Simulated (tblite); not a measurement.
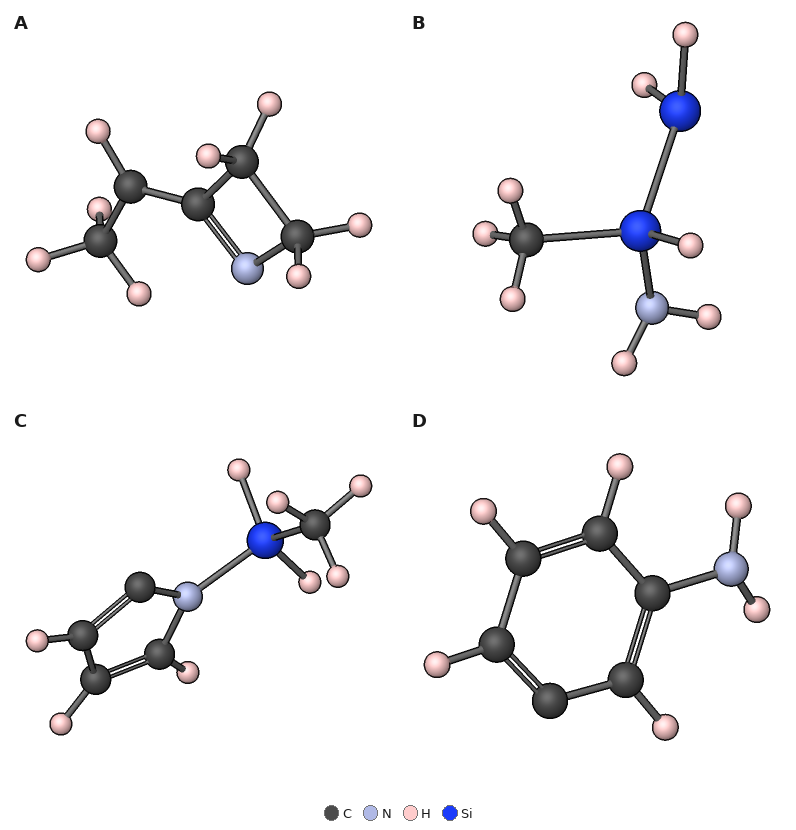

Source: calculation with tblite.

Charge 0, doublet.

> Match each picture to its SMILES.
(1) C[SiH2]n1[c]ccc1
(2) Nc1c[c]ccc1
(3) C[CH]C1=NCC1
(4) C[Si@@H](N)[SiH2]

A is (3), B is (4), C is (1), D is (2).

Cost: 4 timed runs behind this (inputs of 12 to 15 atoms) took 0.16 to 0.37 s of wall time each, on one thread of various AMD EPYC, Arm Neoverse and Intel Xeon processors. The hosts were shared with other jobs, which can slow a run.
